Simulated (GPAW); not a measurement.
# C/Au(110): dipole along the normal against field, fitted and tested on a withheld row

System: C/Au(110), 5 Au and 1 C in the cell. Cell as run: a = 4.080, b = 2.885, c = 20.270 Å, angles 90.0, 90.0, 90.0°, 6 atoms. From the study “C/Au(110) in an electric field”.

Method: GPAW, PAW setups; slab in vacuum, relaxation; induced dipole against applied field (GPAW 26.7.0). Settings shared by all rows: cutoff 500 eV. The in-plane lattice was kept as typed, which isn't the functional's own and leaves some strain; spin-orbit coupling and temperature are left out.

The table, with one value held back:

```
field (V/Å)  dipole along the normal (e·Å)
       -0.2                        -0.1519
       -0.1                        -0.0910
      -0.05                              ?
          0                        -0.0303
       0.05                         0.0004
        0.1                         0.0308
        0.2                         0.0918
        0.3                         0.1530
```

**Question.** What dipole along the normal should the row at field = -0.05 V/Å hold? Fit a suitable law to the other rows.

**Law.** In a weak field the induced dipole is proportional to the field, so the points should lie on a straight line whose intercept is the permanent dipole. In symbols, p = c0 + c1 F, with dipole along the normal in e·Å.

**Fit.** Least squares on 7 rows: the means are 0.05 for F and 4.0000e-4 for the value; the sums about the means are Sxx = 0.175 and Sxy = 0.1067. So c1 = Sxy/Sxx = 0.609714 and c0 = 4.0000e-4 − c1 × 0.05 = -0.030086.

```
field (V/Å)  computed       fit  computed − fit
       -0.2   -0.1519  -0.15203         0.00013
       -0.1   -0.0910  -0.09106         0.00006
          0   -0.0303  -0.03009        -0.00021
       0.05    0.0004   0.00040         0.00000
        0.1    0.0308   0.03089        -0.00009
        0.2    0.0918   0.09186        -0.00006
        0.3    0.1530   0.15283         0.00017
```

The slope, 0.61 e Å²/V, is the response of the cell; times 14.40 eV Å it is a polarisability volume α of 8.78 Å³. Over the cell's area of 11.77 Å², 4πα/A = 9.37 Å, which in a slab model is d (1 − 1/ε).

**Prediction.** At field = -0.05 V/Å the law predicts -0.06057 e·Å. The computed value is -0.0606 e·Å, within one unit of its last digit of the prediction. The row lies between fitted rows, so this is an interpolation. The miss is of the size of the rounding of the printed values.

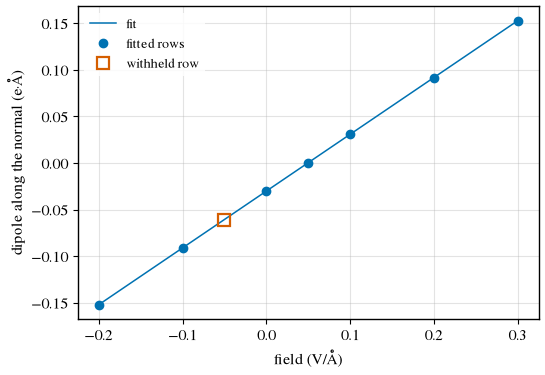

The rows, the fitted law and the withheld row.

Measured cost of this study's runs, whether or not they are used above (GPAW, whole script, PBE, Au5C, 6 atoms, k-mesh 8×11, cutoff 500 eV): 8 runs, 5.7 to 9.3 min each, on 1 thread of Arm Neoverse V1, shared host.

[Logs are printed without paths, hosts, clocks, repeated set-up lines and the standing remarks that a program may print on its own settings, such as how far it seeks lower states.]

[Hosts, paths, dates, database ids (printed as entryN), source tags and the programs' standing remarks are cut or masked in the printed files.]
